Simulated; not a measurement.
# Molecular dynamics, with input and output: AlN (part 1 of 4)

AlN (slab, 16 atoms in the cell), computed with DFT PBE, scalar-relativistic, plane waves, PAW, no spin polarisation.

The structure derives from an entry of the Crystallography Open Database. The input holds or restrains some coordinates. It belongs to a series of runs on one base structure; here: dynamics from the start. Figures and captions count atoms from 1; the log counts them from 0 in places.

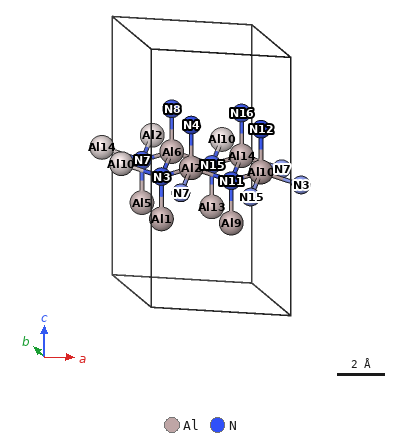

*The structure as given in the input (ball-and-stick view of the cell of the calculation, with the vacuum cut short, seen slightly off an axis; neighbours outside the cell are drawn fainter; atoms are numbered from 1 in the order of the input).*

**The input**
```yaml
accuracy: low
crystal:
  lattice:
    - [6.222, 0.0, 0.0]
    - [-3.111, 5.38841, 0.0]
    - [0.0, 0.0, 16.40553]
  atoms:
    - { symbol: Al, position: [0.16666667, 0.33333334, 0.0609551] }
    - { symbol: Al, position: [0.33333333, 0.16666667, 0.21761623] }
    - { symbol: "N", position: [0.16666667, 0.33333334, 0.17542574] }
    - { symbol: "N", position: [0.33333333, 0.16666667, 0.33326744] }
    - { symbol: Al, position: [0.16666667, 0.83333334, 0.0609551] }
    - { symbol: Al, position: [0.33333334, 0.66666667, 0.21761623] }
    - { symbol: "N", position: [0.16666667, 0.83333334, 0.17542574] }
    - { symbol: "N", position: [0.33333334, 0.66666667, 0.33326744] }
    - { symbol: Al, position: [0.66666666, 0.33333334, 0.0609551] }
    - { symbol: Al, position: [0.83333333, 0.16666667, 0.21761623] }
    - { symbol: "N", position: [0.66666666, 0.33333334, 0.17542574] }
    - { symbol: "N", position: [0.83333333, 0.16666667, 0.33326744] }
    - { symbol: Al, position: [0.66666667, 0.83333334, 0.0609551] }
    - { symbol: Al, position: [0.83333333, 0.66666667, 0.21761623] }
    - { symbol: "N", position: [0.66666667, 0.83333334, 0.17542574] }
    - { symbol: "N", position: [0.83333333, 0.66666667, 0.33326744] }
basis:
  ecutwfc: 420.0
kpoints:
  mp_grid: { grid: [2, 2, 1] }
hamiltonian:
  xc: pbe
scf:
  occupations: { method: fermi_dirac, width: 0.02 }
  lower_state_search: "off"
md:
  timestep: 1
  n_steps: 200
  ensemble: nvt_nose_hoover
  temperature: 500.0
  initial_velocities: maxwell_boltzmann
  seed: 698130
  nose_hoover: { tau: 50.0, chain_length: 3 }
  constraints: [{ sites: [0, 4, 8, 12] }]
```

Command:
```bash
dft run input.yaml --threads 1 --pin off --max-ram 3072MiB --backend cpu --events-out ev --progress --plain --runs-dir out
```

**The program's output**
```
Warning: md: disabling space-group detection — thermal motion breaks the input geometry's symmetry, so no spatial operation reduces the k-mesh or symmetrises the density; time reversal is kept, so that k and −k are solved as one point where they differ and the mesh holds both, and exact exchange and, on two spinor components, a DFT+U term hold to it where the run has them: on two components no moment then forms, and a state that bears one, which a typed moment (crystal.atoms[].spin; refused beside efield: under a hybrid functional) reaches, can lie lower, under hf by electronvolts; crystal.symmetry.detect: false (a key that needs symmetry detection or time reversal refuses this as the deck is read) with time_reversal: false beside it drops time reversal too
Engine: dft, aarch64-unknown-linux-gnu
Pseudopotentials: kind: paw
Pseudopotential: Al, paw, valence charge 3, recommended cutoff 420 eV (normal), Al.paw
Pseudopotential: N, paw, valence charge 5, recommended cutoff 420 eV (normal), N.paw
Functional definition: PBE
  parameter kappa = 0.804
  parameter beta = 0.06672455060314922
  exchange = pbe_x(kappa = kappa, mu = beta*pi^2/3)
  correlation = pbe_c(beta = beta)
Crystal: 16 atoms, lattice volume = 550.023 Å³
Basis set: ecut = 420 eV, 10747 PW (Γ), exchange–correlation on 90×90×240 points (8 copies of the dense FFT grid, shifted against one another)
Bands: 48, of which v1, the nominal top of the filled ones, is band 32 counted from 1 (31 counted from 0)
Symmetry: 1 space group operations
k-points: 4
Non-local potential: Al, projectors of the file, l = 0: 2, l = 1: 2, l = 2: 1
Non-local potential: N, projectors of the file, l = 0: 2, l = 1: 2, l = 2: 1
PAW form: soft (Blöchl's): semilocal exchange-correlation on the pseudo side does not see the compensation charge
PAW one-centre angular grid: Al, 110 points (default); XC on 64 Gauss nodes
PAW one-centre angular grid: N, 110 points (default); XC on 64 Gauss nodes
Initial density: superposition of atomic densities (neutral atoms: chi_scale 0, normalization atom), corrected by the library's trained network
Initial wavefunctions: pseudopotential atomic-orbital guess
Functional: x = pbe(κ = 0.804, μ = 0.2195149727645171), c = pbe(β = 0.06672455060314922)
SCF iter   1: F=—  HF=-7362.087159 eV  |F-HF|=—  |Δ(HF+E_count)|=         —  Δρ=9.89e-3  dr2=6.78e0  ethr=1.77e-3  ⟨swp⟩=8.8  Hψ=1026  notcnv=0  defer=6
preconditioner: auto → LDOS  [insulator: Δε(μ)=0.071 eV  Ē_g=8.784 eV  σ=0.020 eV  W_gap=0.69  n_scr=50 (ndim 8)  ℏωp=12.7 eV  f_vac=0.507  D(μ)=31.57/eV (n_scr^D=310)  ε∞_Penn≈3.1  β→1.0]
SCF iter   2: F=—  HF=-7361.845644 eV  |F-HF|=—  |Δ(HF+E_count)|=   2.42e-1  Δρ=6.53e-3  dr2=2.84e0  ethr=1.77e-3  ⟨swp⟩=2.0  Hψ=251  notcnv=0  defer=23
SCF iter   3: F=—  HF=-7361.710632 eV  |F-HF|=—  |Δ(HF+E_count)|=   1.35e-1  Δρ=4.87e-3  dr2=9.76e-1  ethr=1.77e-3  ⟨swp⟩=2.0  Hψ=187  notcnv=0  defer=23
SCF iter   4: F=—  HF=-7361.648841 eV  |F-HF|=—  |Δ(HF+E_count)|=   6.18e-2  Δρ=2.48e-3  dr2=7.48e-2  ethr=1.52e-3  ⟨swp⟩=1.0  Hψ=182  notcnv=0  defer=26
SCF iter   5: F=—  HF=-7361.649234 eV  |F-HF|=—  |Δ(HF+E_count)|=   3.92e-4  Δρ=1.63e-3  dr2=1.37e-1  ethr=1.17e-4  ⟨swp⟩=2.2  Hψ=265  notcnv=0  defer=26
SCF iter   6: F=—  HF=-7361.652441 eV  |F-HF|=—  |Δ(HF+E_count)|=   3.21e-3  Δρ=1.91e-3  dr2=1.31e-1  ethr=1.17e-4  ⟨swp⟩=2.0  Hψ=173  notcnv=0  defer=26
SCF iter   7: F=—  HF=-7361.649166 eV  |F-HF|=—  |Δ(HF+E_count)|=   3.27e-3  Δρ=1.26e-3  dr2=6.05e-2  ethr=1.17e-4  ⟨swp⟩=1.0  Hψ=166  notcnv=0  defer=26
SCF iter   8: F=—  HF=-7361.647356 eV  |F-HF|=—  |Δ(HF+E_count)|=   1.81e-3  Δρ=1.68e-4  dr2=5.67e-4  ethr=9.45e-5  ⟨swp⟩=1.0  Hψ=166  notcnv=0  defer=26
SCF iter   9: F=—  HF=-7361.647363 eV  |F-HF|=—  |Δ(HF+E_count)|=   6.93e-6  Δρ=6.20e-5  dr2=1.25e-4  ethr=8.86e-7  ⟨swp⟩=1.2  Hψ=193  notcnv=0  defer=26
SCF iter  10: F=—  HF=-7361.647372 eV  |F-HF|=—  |Δ(HF+E_count)|=   9.43e-6  Δρ=8.75e-5  dr2=3.23e-4  ethr=1.96e-7  ⟨swp⟩=1.0  Hψ=166  notcnv=0  defer=26  recentre
SCF iter  11: F=—  HF=-7361.647373 eV  |F-HF|=—  |Δ(HF+E_count)|=   4.65e-7  Δρ=2.09e-5  dr2=1.57e-5  ethr=1.96e-7  ⟨swp⟩=1.0  Hψ=166  notcnv=0  defer=26
SCF iter  12: F=—  HF=-7361.647519 eV  |F-HF|=—  |Δ(HF+E_count)|=   1.46e-4  Δρ=7.65e-6  dr2=1.75e-6  ethr=2.45e-8  ⟨swp⟩=2.0  Hψ=251  notcnv=0  defer=26
SCF iter  13: F=—  HF=-7361.647519 eV  |F-HF|=—  |Δ(HF+E_count)|=   1.49e-8  Δρ=2.20e-6  dr2=5.78e-8  ethr=2.74e-9  ⟨swp⟩=1.8  Hψ=199  notcnv=0  defer=26
SCF iter  14: F=—  HF=-7361.647519 eV  |F-HF|=—  |Δ(HF+E_count)|=   2.92e-9  Δρ=1.46e-6  dr2=4.43e-8  ethr=2.50e-11  ⟨swp⟩=5.0  Hψ=686  notcnv=0
SCF iter  15: F=-7361.647519 eV  HF=-7361.647519 eV  |F-HF|=1.24e-9  |Δ(HF+E_count)|=   3.26e-9  Δρ=4.35e-7  dr2=2.40e-9  ethr=2.50e-11  ⟨swp⟩=3.0  Hψ=552  notcnv=0
SCF 1 converged in 15 iterations: F = -7361.647519 eV  dr2 = 2.40e-9
  greatest PAW one-centre occupation: 0.848 electrons in one spin orbital (limit 2), on the N atom at site 7 (counted from 0), in its partial waves of l = 0
md step     0: t =     0.00 fs  T =   500.0 K  F+E_penalty+E_count = -7361.64751904 eV  E_kin = 0.775560 eV  conserved = -7360.87195905 eV  (15 SCF iters)
Initial density: handed on by an earlier stage of this run
Initial wavefunctions: those handed on with the density
iter 1 solved again at ethr=4.47e-4 eV; its pass at ethr=3.10e-3 eV (dr2=2.86e-1 eV) is discarded
SCF iter   1: F=—  HF=-7361.648741 eV  |F-HF|=—  |Δ(HF+E_count)|=         —  Δρ=4.94e-3  dr2=2.79e-1  ethr=4.47e-4  ⟨swp⟩=4.8  Hψ=798  notcnv=0  defer=4
preconditioner: auto → LDOS  [insulator: Δε(μ)=0.217 eV  Ē_g=8.560 eV  σ=0.020 eV  W_gap=0.80  n_scr=50 (ndim 8)  ℏωp=12.7 eV  f_vac=0.500  D(μ)=21.62/eV (n_scr^D=186)  ε∞_Penn≈3.2  β→1.0]
SCF iter   2: F=—  HF=-7361.638234 eV  |F-HF|=—  |Δ(HF+E_count)|=   1.05e-2  Δρ=3.12e-3  dr2=8.48e-2  ethr=4.36e-4  ⟨swp⟩=2.2  Hψ=230  notcnv=0  defer=8
SCF iter   3: F=—  HF=-7361.640014 eV  |F-HF|=—  |Δ(HF+E_count)|=   1.78e-3  Δρ=6.72e-4  dr2=3.31e-3  ethr=1.32e-4  ⟨swp⟩=2.2  Hψ=202  notcnv=0  defer=12
SCF iter   4: F=—  HF=-7361.639792 eV  |F-HF|=—  |Δ(HF+E_count)|=   2.22e-4  Δρ=1.95e-4  dr2=3.51e-4  ethr=5.18e-6  ⟨swp⟩=3.8  Hψ=332  notcnv=0  defer=14
SCF iter   5: F=—  HF=-7361.639912 eV  |F-HF|=—  |Δ(HF+E_count)|=   1.20e-4  Δρ=5.93e-5  dr2=3.18e-5  ethr=5.49e-7  ⟨swp⟩=1.2  Hψ=193  notcnv=0  defer=14
SCF iter   6: F=—  HF=-7361.640149 eV  |F-HF|=—  |Δ(HF+E_count)|=   2.38e-4  Δρ=2.35e-5  dr2=3.36e-6  ethr=4.97e-8  ⟨swp⟩=3.0  Hψ=342  notcnv=0  defer=14
SCF iter   7: F=—  HF=-7361.640066 eV  |F-HF|=—  |Δ(HF+E_count)|=   8.40e-5  Δρ=1.52e-5  dr2=2.20e-6  ethr=5.24e-9  ⟨swp⟩=2.8  Hψ=324  notcnv=0  defer=14
SCF iter   8: F=—  HF=-7361.640066 eV  |F-HF|=—  |Δ(HF+E_count)|=   4.80e-7  Δρ=4.64e-6  dr2=2.24e-7  ethr=3.44e-9  ⟨swp⟩=1.0  Hψ=174  notcnv=0  defer=14
SCF iter   9: F=—  HF=-7361.640066 eV  |F-HF|=—  |Δ(HF+E_count)|=   3.13e-7  Δρ=3.12e-6  dr2=8.25e-8  ethr=3.51e-10  ⟨swp⟩=2.5  Hψ=312  notcnv=0  defer=14
SCF iter  10: F=-7361.640066 eV  HF=-7361.640066 eV  |F-HF|=1.07e-8  |Δ(HF+E_count)|=   5.39e-8  Δρ=6.90e-7  dr2=3.90e-9  ethr=2.50e-11  ⟨swp⟩=3.2  Hψ=648  notcnv=0
SCF 2 converged in 10 iterations: F = -7361.640066 eV  dr2 = 3.90e-9
  greatest PAW one-centre occupation: 0.848 electrons in one spin orbital (limit 2), on the N atom at site 11 (counted from 0), in its partial waves of l = 0
md step     1: t =     1.00 fs  T =   495.2 K  F+E_penalty+E_count = -7361.64006638 eV  E_kin = 0.768135 eV  conserved = -7360.87193226 eV  (10 SCF iters)
[... from here on the SCF iterations and repeated set-up lines of each step are left out, up to the last step ...]
md step     2: t =     2.00 fs  T =   481.5 K  F+E_penalty+E_count = -7361.61869769 eV  E_kin = 0.746843 eV  conserved = -7360.87186350 eV  (10 SCF iters)
md step     3: t =     3.00 fs  T =   459.6 K  F+E_penalty+E_count = -7361.58453317 eV  E_kin = 0.712819 eV  conserved = -7360.87175305 eV  (10 SCF iters)
md step     4: t =     4.00 fs  T =   430.6 K  F+E_penalty+E_count = -7361.53936598 eV  E_kin = 0.667875 eV  conserved = -7360.87160365 eV  (10 SCF iters)
md step     5: t =     5.00 fs  T =   396.1 K  F+E_penalty+E_count = -7361.48559889 eV  E_kin = 0.614430 eV  conserved = -7360.87142207 eV  (5 SCF iters)
md step     6: t =     6.00 fs  T =   358.1 K  F+E_penalty+E_count = -7361.42613515 eV  E_kin = 0.555395 eV  conserved = -7360.87121834 eV  (5 SCF iters)
md step     7: t =     7.00 fs  T =   318.5 K  F+E_penalty+E_count = -7361.36423010 eV  E_kin = 0.494027 eV  conserved = -7360.87100356 eV  (4 SCF iters)
md step     8: t =     8.00 fs  T =   279.6 K  F+E_penalty+E_count = -7361.30331065 eV  E_kin = 0.433740 eV  conserved = -7360.87078990 eV  (4 SCF iters)
md step     9: t =     9.00 fs  T =   243.6 K  F+E_penalty+E_count = -7361.24677187 eV  E_kin = 0.377910 eV  conserved = -7360.87059160 eV  (4 SCF iters)
md step    10: t =    10.00 fs  T =   212.5 K  F+E_penalty+E_count = -7361.19776285 eV  E_kin = 0.329662 eV  conserved = -7360.87042212 eV  (9 SCF iters)
md step    11: t =    11.00 fs  T =   188.0 K  F+E_penalty+E_count = -7361.15897913 eV  E_kin = 0.291671 eV  conserved = -7360.87029300 eV  (4 SCF iters)
md step    12: t =    12.00 fs  T =   171.5 K  F+E_penalty+E_count = -7361.13248325 eV  E_kin = 0.265994 eV  conserved = -7360.87021254 eV  (4 SCF iters)
md step    13: t =    13.00 fs  T =   163.7 K  F+E_penalty+E_count = -7361.11957378 eV  E_kin = 0.253941 eV  conserved = -7360.87018503 eV  (4 SCF iters)
md step    14: t =    14.00 fs  T =   165.1 K  F+E_penalty+E_count = -7361.12071855 eV  E_kin = 0.256015 eV  conserved = -7360.87021006 eV  (4 SCF iters)
md step    15: t =    15.00 fs  T =   175.3 K  F+E_penalty+E_count = -7361.13555875 eV  E_kin = 0.271919 eV  conserved = -7360.87028247 eV  (3 SCF iters)
md step    16: t =    16.00 fs  T =   193.8 K  F+E_penalty+E_count = -7361.16298071 eV  E_kin = 0.300619 eV  conserved = -7360.87039374 eV  (3 SCF iters)
md step    17: t =    17.00 fs  T =   219.5 K  F+E_penalty+E_count = -7361.20124229 eV  E_kin = 0.340462 eV  conserved = -7360.87053325 eV  (3 SCF iters)
md step    18: t =    18.00 fs  T =   251.0 K  F+E_penalty+E_count = -7361.24813585 eV  E_kin = 0.389334 eV  conserved = -7360.87068915 eV  (3 SCF iters)
md step    19: t =    19.00 fs  T =   286.8 K  F+E_penalty+E_count = -7361.30116720 eV  E_kin = 0.444827 eV  conserved = -7360.87084923 eV  (3 SCF iters)
md step    20: t =    20.00 fs  T =   325.2 K  F+E_penalty+E_count = -7361.35773056 eV  E_kin = 0.504399 eV  conserved = -7360.87100408 eV  (9 SCF iters)
md step    21: t =    21.00 fs  T =   364.6 K  F+E_penalty+E_count = -7361.41526398 eV  E_kin = 0.565527 eV  conserved = -7360.87114676 eV  (4 SCF iters)
md step    22: t =    22.00 fs  T =   403.5 K  F+E_penalty+E_count = -7361.47137716 eV  E_kin = 0.625832 eV  conserved = -7360.87127134 eV  (4 SCF iters)
md step    23: t =    23.00 fs  T =   440.4 K  F+E_penalty+E_count = -7361.52394804 eV  E_kin = 0.683175 eV  conserved = -7360.87137352 eV  (4 SCF iters)
md step    24: t =    24.00 fs  T =   474.3 K  F+E_penalty+E_count = -7361.57119236 eV  E_kin = 0.735725 eV  conserved = -7360.87145182 eV  (3 SCF iters)
md step    25: t =    25.00 fs  T =   504.2 K  F+E_penalty+E_count = -7361.61171248 eV  E_kin = 0.782019 eV  conserved = -7360.87150429 eV  (3 SCF iters)
md step    26: t =    26.00 fs  T =   529.3 K  F+E_penalty+E_count = -7361.64453217 eV  E_kin = 0.821000 eV  conserved = -7360.87152960 eV  (4 SCF iters)
md step    27: t =    27.00 fs  T =   549.3 K  F+E_penalty+E_count = -7361.66912044 eV  E_kin = 0.852047 eV  conserved = -7360.87152819 eV  (4 SCF iters)
md step    28: t =    28.00 fs  T =   564.1 K  F+E_penalty+E_count = -7361.68540475 eV  E_kin = 0.874999 eV  conserved = -7360.87149893 eV  (4 SCF iters)
md step    29: t =    29.00 fs  T =   573.9 K  F+E_penalty+E_count = -7361.69377114 eV  E_kin = 0.890155 eV  conserved = -7360.87144408 eV  (4 SCF iters)
md step    30: t =    30.00 fs  T =   579.1 K  F+E_penalty+E_count = -7361.69505224 eV  E_kin = 0.898274 eV  conserved = -7360.87136526 eV  (9 SCF iters)
md step    31: t =    31.00 fs  T =   580.6 K  F+E_penalty+E_count = -7361.69051482 eV  E_kin = 0.900565 eV  conserved = -7360.87126125 eV  (4 SCF iters)
md step    32: t =    32.00 fs  T =   579.4 K  F+E_penalty+E_count = -7361.68186361 eV  E_kin = 0.898693 eV  conserved = -7360.87113058 eV  (4 SCF iters)
md step    33: t =    33.00 fs  T =   576.9 K  F+E_penalty+E_count = -7361.67126562 eV  E_kin = 0.894807 eV  conserved = -7360.87096969 eV  (4 SCF iters)
md step    34: t =    34.00 fs  T =   574.8 K  F+E_penalty+E_count = -7361.66137624 eV  E_kin = 0.891563 eV  conserved = -7360.87077697 eV  (4 SCF iters)
md step    35: t =    35.00 fs  T =   575.1 K  F+E_penalty+E_count = -7361.65533325 eV  E_kin = 0.892112 eV  conserved = -7360.87055646 eV  (4 SCF iters)
md step    36: t =    36.00 fs  T =   580.2 K  F+E_penalty+E_count = -7361.65668893 eV  E_kin = 0.900037 eV  conserved = -7360.87031748 eV  (4 SCF iters)
md step    37: t =    37.00 fs  T =   592.6 K  F+E_penalty+E_count = -7361.66927252 eV  E_kin = 0.919209 eV  conserved = -7360.87007281 eV  (5 SCF iters)
md step    38: t =    38.00 fs  T =   614.8 K  F+E_penalty+E_count = -7361.69699309 eV  E_kin = 0.953591 eV  conserved = -7360.86983892 eV  (5 SCF iters)
md step    39: t =    39.00 fs  T =   649.2 K  F+E_penalty+E_count = -7361.74359386 eV  E_kin = 1.006978 eV  conserved = -7360.86963690 eV  (4 SCF iters)
md step    40: t =    40.00 fs  T =   698.0 K  F+E_penalty+E_count = -7361.81235793 eV  E_kin = 1.082694 eV  conserved = -7360.86949047 eV  (10 SCF iters)
md step    41: t =    41.00 fs  T =   762.8 K  F+E_penalty+E_count = -7361.90576597 eV  E_kin = 1.183227 eV  conserved = -7360.86942417 eV  (5 SCF iters)
md step    42: t =    42.00 fs  T =   844.5 K  F+E_penalty+E_count = -7362.02518265 eV  E_kin = 1.309925 eV  conserved = -7360.86942570 eV  (5 SCF iters)
md step    43: t =    43.00 fs  T =   943.3 K  F+E_penalty+E_count = -7362.17101301 eV  E_kin = 1.463140 eV  conserved = -7360.86941802 eV  (6 SCF iters)
md step    44: t =    44.00 fs  T =  1059.1 K  F+E_penalty+E_count = -7362.34343399 eV  E_kin = 1.642795 eV  conserved = -7360.86938747 eV  (6 SCF iters)
md step    45: t =    45.00 fs  T =  1191.9 K  F+E_penalty+E_count = -7362.54272358 eV  E_kin = 1.848723 eV  conserved = -7360.86932494 eV  (7 SCF iters)
md step    46: t =    46.00 fs  T =  1341.5 K  F+E_penalty+E_count = -7362.76945559 eV  E_kin = 2.080819 eV  conserved = -7360.86921885 eV  (7 SCF iters)
md step    47: t =    47.00 fs  T =  1507.9 K  F+E_penalty+E_count = -7363.02460997 eV  E_kin = 2.338998 eV  conserved = -7360.86915266 eV  (6 SCF iters)
md step    48: t =    48.00 fs  T =  1690.6 K  F+E_penalty+E_count = -7363.30870265 eV  E_kin = 2.622303 eV  conserved = -7360.86925490 eV  (6 SCF iters)
```

Time and hardware: the PBE dynamics run behind this (16 atoms in its input) needed 17 min of wall time on one thread of Arm Neoverse V2, with a peak memory of 0.74 GiB. The host was shared, and the program was a development build.
